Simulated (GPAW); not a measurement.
## Run report: P4, property calculation

P4, SMILES p12p3p1p23, computed with PBE/dzp, RKS, scalar-relativistic datasets (GPAW 26.7.0).

The geometry comes from this level: PBE0-D4/def2-TZVP.

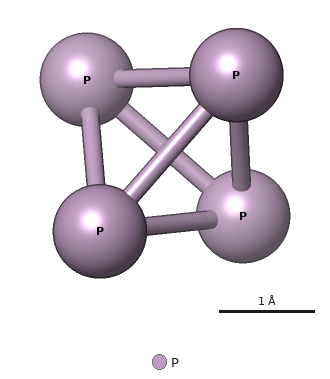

**Figure 1.** The structure as given in the input (ball-and-stick view, seen at a tilt). Bond lengths as drawn: P–P 2.18 Å.

Input (sp.py)
```python
import numpy as np
from ase import Atoms
from ase.units import Debye
from gpaw import GPAW

# Set up the molecule
molecule = Atoms(['P', 'P', 'P', 'P'],
    positions=[[ -0.724800,  -0.100000,   1.119400],
               [  1.294900,   0.109800,   0.315700],
               [ -0.185000,  -1.091700,  -0.749800],
               [ -0.385100,   1.081900,  -0.685200]])
molecule.center(vacuum=4.5)

# Ground state
calculator = GPAW(mode='lcao', basis='dzp', h=0.18, maxiter=150, xc='PBE', txt='-')
molecule.calc = calculator

energy = molecule.get_potential_energy()
print(f'Energy                  {energy:.5f} eV')
forces = molecule.get_forces()
print('Forces (eV/Ang)')
for symbol, f in zip(molecule.symbols, forces):
    print(f'{symbol:2} {f[0]:9.4f} {f[1]:9.4f} {f[2]:9.4f}')
dipole = molecule.get_dipole_moment() / Debye
print(f'Dipole                  {np.linalg.norm(dipole):.3f} D')
homo, lumo = calculator.get_homo_lumo()
print(f'HOMO                    {homo:.3f} eV')
print(f'LUMO                    {lumo:.3f} eV')
print(f'Gap = {lumo - homo:.3f} eV')
```

Launch command:
```bash
OMP_NUM_THREADS=1 python sp.py
```

What the program printed
```
__  _  _
 | _ |_)|_||  |
 |__||  | ||/\| - 26.7.0

units:  Angstrom and eV
cores:  1
OpenMP: False

Versions:
  Python: 3.12.14
  ASE:    3.29.0
  Numpy:  2.5.5
  Scipy:  1.18.1
  Libxc:  7.0.0

        _gpaw.cpython-312-aarch64-linux-gnu.so

Input parameters:
  mode=LCAO(),
  basis={'default': 'dzp'},
  h=0.18,
  maxiter=150,
  xc=XC(name='PBE')
        .--------------------------.
       /|                          |
      / |                          |
     /  |                          |
    /   |                          |
   /    |                          |
  /     |                          |
 *      |                          |
 |      |                          |
 |      |      P                   |
 |      |        P   P             |
 |      |                          |
 |      |       P                  |
 |      .--------------------------.
 |     /                          /
 |    /                          /
 |   /                          /
 |  /                          /
 | /                          /
 |/                          /
 *--------------------------*

Atoms  # Å, Bohr magnetons
|   | symbol |        x |        y |        z |    initial magnetic moments |
|---|--------|----------|----------|----------|-----------------------------|
| 0 |      P | 4.500000 | 5.491700 | 6.369200 | ( 0.0000,  0.0000,  0.0000) |
| 1 |      P | 6.519700 | 5.701500 | 5.565500 | ( 0.0000,  0.0000,  0.0000) |
| 2 |      P | 5.039800 | 4.500000 | 4.500000 | ( 0.0000,  0.0000,  0.0000) |
| 3 |      P | 4.839700 | 6.673600 | 4.564600 | ( 0.0000,  0.0000,  0.0000) |

Unit cell  # Å
| periodic |         x |         y |         z |   lengths |    angles |
|----------|-----------|-----------|-----------|-----------|-----------|
|       no | 11.019700 |  0.000000 |  0.000000 | 11.019700 | 90.000000 |
|       no |  0.000000 | 11.173600 |  0.000000 | 11.173600 | 90.000000 |
|       no |  0.000000 |  0.000000 | 10.869200 | 10.869200 | 90.000000 |

Number of symmetries: 1
Symmetry operations  # r_c * U_cc + t_c -> r_c
|   | kind |            matrix            |
|---|------|------------------------------|
| 0 |  E   |  1, 0, 0,  0, 1, 0,  0, 0, 1 |

BZ-sampling:
  Number of BZ points: 1
  Number of IBZ points: 1

  Monkhorst-Pack size: [1, 1, 1]
  Monkhorst-Pack shift: [0, 0, 0]

K-points  # in reciprocal-cell coordinates
|   |                                coordinates |     weight |
|---|--------------------------------------------|------------|
| 0 | (  0.00000000,   0.00000000,   0.00000000) | 1.00000000 |

basis functions: 52
Spin-components: 1 (collinear spins)
Bands:           16
Projectors:      20
Spin-degeneracy: 2
Datatype:        <class 'float'>

  Storage: CPU
  Wave functions: 6_656 bytes (6_656 per core)

Parallelization:
  kpt:    1
  domain: 1
  band:   1

Density:
  Valence electrons: 20.0
  Components: 1
  Grid points: [60 64 60]
  Charge: 0.0  # |e|

Potential:
  Grid points: [60 64 60]

species:
  P:
    name:    Phosphorus
    Z:       15.0
    valence: 5
    core:    10
    charge:  0.0  # [|e|]
    file:    P.PBE.gz
    compensation charges:
      type: gauss
      rc: 0.30  # [Å]
      lmax: 2
    cutoffs:
      filter: 1.69  # [Å]
      core: 1.81  # [Å]
    projectors
    | kind |    occ | energy [eV] | rcut [Å] |
    |------|--------|-------------|----------|
    |   3s |  2.000 |     -13.968 |    0.953 |
    |   3p |  3.000 |      -5.506 |    0.953 |
    |    s |        |      13.244 |    0.953 |
    |    p |        |      21.705 |    0.953 |
    |    d |        |       0.000 |    0.953 |

    LCAO basis set for P:
      Name: dzp
      File: P.dzp.basis.gz
      Number of radial functions: 5
      Number of spherical harmonics: 13
        l=0, rc=6.0938 Bohr: 3s-sz confined orbital
        l=1, rc=7.7031 Bohr: 3p-sz confined orbital
        l=0, rc=3.4375 Bohr: 3s-dz split-valence wave
        l=1, rc=4.4688 Bohr: 3p-dz split-valence wave
        l=2, rc=7.7031 Bohr: d-type Gaussian polarization
      Number of RI-basis functions 0

Reference energy: -37211.654635  # eV

eigensolver:
  <gpaw.new.lcao.eigensolver.LCAOEigensolver object at 0xe4876696ef60>
density mixing:
  MSR1-Mixer
  Pratt-step length: 0.05
  Maximum mixing coefficient: 0.75
  Old densities: 10
  SVD Regularization: 0.005
  Good broyden scale: 1.0
  Trust region scale: 1.0
  Backstep threshold: 4.0
  History deletion threshold: 6.0
  Fourier metric: weight=20.0, sigma=0.015

occupation numbers:
  # Zero width

FastPoissonSolver using
    Stencil: 6*3+1=19 point O(h^6) finite-difference Laplacian
    FFT axes: []
    FST axes: [np.int64(0), np.int64(2), np.int64(1)]

xc functional:
  name: PBE with 2 nearest neighbor stencil
interpolation: tri-quintic # 5. degree polynomial

        .--------------------------.
       /|                          |
      / |                          |
     /  |                          |
    /   |                          |
   /    |                          |
  /     |                          |
 *      |                          |
 |      |                          |
 |      |      P                   |
 |      |        P   P             |
 |      |                          |
 |      |       P                  |
 |      .--------------------------.
 |     /                          /
 |    /                          /
 |   /                          /
 |  /                          /
 | /                          /
 |/                          /
 *--------------------------*

Atoms  # Å, Bohr magnetons
|   | symbol |        x |        y |        z |    initial magnetic moments |
|---|--------|----------|----------|----------|-----------------------------|
| 0 |      P | 4.500000 | 5.491700 | 6.369200 | ( 0.0000,  0.0000,  0.0000) |
| 1 |      P | 6.519700 | 5.701500 | 5.565500 | ( 0.0000,  0.0000,  0.0000) |
| 2 |      P | 5.039800 | 4.500000 | 4.500000 | ( 0.0000,  0.0000,  0.0000) |
| 3 |      P | 4.839700 | 6.673600 | 4.564600 | ( 0.0000,  0.0000,  0.0000) |

Unit cell  # Å
| periodic |         x |         y |         z |   lengths |    angles |
|----------|-----------|-----------|-----------|-----------|-----------|
|       no | 11.019700 |  0.000000 |  0.000000 | 11.019700 | 90.000000 |
|       no |  0.000000 | 11.173600 |  0.000000 | 11.173600 | 90.000000 |
|       no |  0.000000 |  0.000000 | 10.869200 | 10.869200 | 90.000000 |

Number of symmetries: 1
Symmetry operations  # r_c * U_cc + t_c -> r_c
|   | kind |            matrix            |
|---|------|------------------------------|
| 0 |  E   |  1, 0, 0,  0, 1, 0,  0, 0, 1 |

BZ-sampling:
  Number of BZ points: 1
  Number of IBZ points: 1

  Monkhorst-Pack size: [1, 1, 1]
  Monkhorst-Pack shift: [0, 0, 0]

K-points  # in reciprocal-cell coordinates
|   |                                coordinates |     weight |
|---|--------------------------------------------|------------|
| 0 | (  0.00000000,   0.00000000,   0.00000000) | 1.00000000 |

basis functions: 52
Spin-components: 1 (collinear spins)
Bands:           16
Projectors:      20
Spin-degeneracy: 2
Datatype:        <class 'float'>

  Storage: CPU
  Wave functions: 6_656 bytes (6_656 per core)

Parallelization:
  kpt:    1
  domain: 1
  band:   1

Density:
  Valence electrons: 20.0
  Components: 1
  Grid points: [60 64 60]
  Charge: 0.0  # |e|

Potential:
  Grid points: [60 64 60]

species:
  P:
    name:    Phosphorus
    Z:       15.0
    valence: 5
    core:    10
    charge:  0.0  # [|e|]
    file:    P.PBE.gz
    compensation charges:
      type: gauss
      rc: 0.30  # [Å]
      lmax: 2
    cutoffs:
      filter: 1.69  # [Å]
      core: 1.81  # [Å]
    projectors
    | kind |    occ | energy [eV] | rcut [Å] |
    |------|--------|-------------|----------|
    |   3s |  2.000 |     -13.968 |    0.953 |
    |   3p |  3.000 |      -5.506 |    0.953 |
    |    s |        |      13.244 |    0.953 |
    |    p |        |      21.705 |    0.953 |
    |    d |        |       0.000 |    0.953 |

    LCAO basis set for P:
      Name: dzp
      File: P.dzp.basis.gz
      Number of radial functions: 5
      Number of spherical harmonics: 13
        l=0, rc=6.0938 Bohr: 3s-sz confined orbital
        l=1, rc=7.7031 Bohr: 3p-sz confined orbital
        l=0, rc=3.4375 Bohr: 3s-dz split-valence wave
        l=1, rc=4.4688 Bohr: 3p-dz split-valence wave
        l=2, rc=7.7031 Bohr: d-type Gaussian polarization
      Number of RI-basis functions 0

Reference energy: -37211.654635  # eV

eigensolver:
  <gpaw.new.lcao.eigensolver.LCAOEigensolver object at 0xe487669ca660>
density mixing:
  MSR1-Mixer
  Pratt-step length: 0.05
  Maximum mixing coefficient: 0.75
  Old densities: 10
  SVD Regularization: 0.005
  Good broyden scale: 1.0
  Trust region scale: 1.0
  Backstep threshold: 4.0
  History deletion threshold: 6.0
  Fourier metric: weight=20.0, sigma=0.015

occupation numbers:
  # Zero width

FastPoissonSolver using
    Stencil: 6*3+1=19 point O(h^6) finite-difference Laplacian
    FFT axes: []
    FST axes: [np.int64(0), np.int64(2), np.int64(1)]

xc functional:
  name: PBE with 2 nearest neighbor stencil
interpolation: tri-quintic # 5. degree polynomial

Initialization done in: 2.568 s

convergence criteria:
- Maximum [total energy] change in last 3 cyles: 0.0005 eV / valence electron
- Maximum integral of absolute [dens]ity change: 0.0001 electrons / valence electron
- Maximum integral of absolute [eigenst]ate change: 4e-08 eV^2 / valence electron
maximum number of iterations: 150

SCF iterations
|iter     |     time |      energy | eigst |  dens |
|---------|----------|-------------|-------|-------|
|iter:   1| 00:00:03 |  -19.705640 |      c|       |
|iter:   2| 00:00:03 |  -19.693629 |      c| -1.13 |
|iter:   3| 00:00:04 |  -19.639496 |      c| -1.15 |
|iter:   4| 00:00:04 |  -19.638399 |      c| -1.80 |
|iter:   5| 00:00:05 |  -19.638237c|      c| -2.73 |
|iter:   6| 00:00:05 |  -19.638235c|      c| -3.48 |
|iter:   7| 00:00:06 |  -19.638235c|      c| -4.22c|

Converged in 7 steps
SCF loop duration: 2.782 s (0.397 s/step)
Energy contributions relative to reference atoms: (reference = -37211.654635)

Energy contributions:
  Kinetic:          35.223565
  Coulomb:         -33.444134
  Zero:             -0.114555
  External:          0.000000
  Xc:              -21.303111
  Entropy:           0.000000
  Spinorbit:         0.000000
  ----------------------------
  Free energy:     -19.638235
  Extrapolated:    -19.638235

dipole moment: (-0.000276, 0.000007, -0.000091)  # |e|*Ang

Fermi level: -3.771
Eigenvalues  # (at kpt = [0.000, 0.000, 0.000])
| band index |      eig [eV] | occ [0-2] |
|------------|---------------|-----------|
|          0 |       -20.285 |     2.000 |
|        ... |               |           |
|          2 |       -13.221 |     2.000 |
|          3 |       -13.221 |     2.000 |
|          4 |        -8.369 |     2.000 |
|          5 |        -7.126 |     2.000 |
|          6 |        -7.125 |     2.000 |
|          7 |        -7.125 |     2.000 |
|          8 |        -6.362 |     2.000 |
|          9 |        -6.362 |     2.000 |
|         10 |        -1.179 |     0.000 |
|         11 |        -1.179 |     0.000 |
|         12 |        -1.179 |     0.000 |
|         13 |        -0.649 |     0.000 |
|         14 |        -0.649 |     0.000 |
|         15 |        -0.649 |     0.000 |

Gap: 5.183 eV
Transition (v -> c):
  (s=0, k=0, n=9, [0.00, 0.00, 0.00]) -> (s=0, k=0, n=10, [0.00, 0.00, 0.00])
No difference between direct/indirect transitions
vacuum-level: 0.000  # V
Energy                  -19.63823 eV

Forces  # eV/Ang
|        x |        y |        z |
|----------|----------|----------|
| -0.65501 | -0.08749 |  1.00913 |  # P    0
|  1.16961 |  0.10398 |  0.28638 |  # P    1
| -0.16387 | -0.98788 | -0.67653 |  # P    2
| -0.34953 |  0.97816 | -0.62136 |  # P    3

Force computation time: 0.195  # s
Forces (eV/Ang)
P    -0.6550   -0.0875    1.0091
P     1.1696    0.1040    0.2864
P    -0.1639   -0.9879   -0.6765
P    -0.3495    0.9782   -0.6214
Dipole                  0.001 D
HOMO                    -6.362 eV
LUMO                    -1.179 eV
Gap = 5.183 eV
```

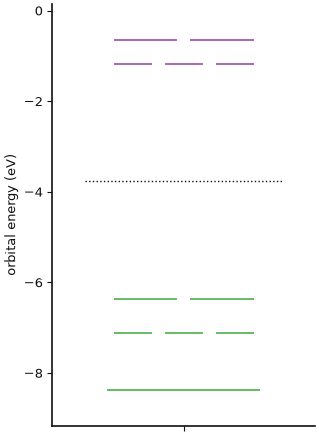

**Figure 2.** Orbital energies near the frontier; the dotted line parts filled from empty levels, and levels within 0.02 eV of each other stand side by side. Highest filled −6.36 eV, lowest empty −1.18 eV, 5.18 eV apart.

Results in brief

- outcome: converged
- energy relative to the program's reference atoms: −19.6382 eV
- basis functions: 52
- largest force: 1.210 eV/Å
- HOMO: −6.36 eV
- LUMO: −1.18 eV
- dipole moment: 0.00 D
- hardware: 1 thread of Arm Neoverse V2, 24 GiB of memory available, shared host
- wall time: 6.1 s
- peak memory: 0.57 GiB
